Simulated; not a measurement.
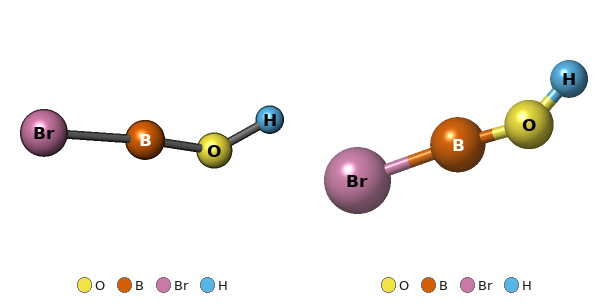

The picture comes from a calculation with the program.

Both panels show the same species.

The species has charge +1 and is a spin singlet.

> Which formula does it have?

BBrHO(+), 4 atoms: 1 boron, 1 bromine, 1 hydrogen and 1 oxygen.

> Count the bonded pairs by element.

1 B–O, 1 B–Br, 1 O–H. Sticks follow a distance rule.

Timing: the PBE0-D4/def2-TZVP run behind this (4 atoms in its input) took 24 s (wall time) on 2 threads of Arm Neoverse N1. The host was shared, so the time is rough. The program was a development build.
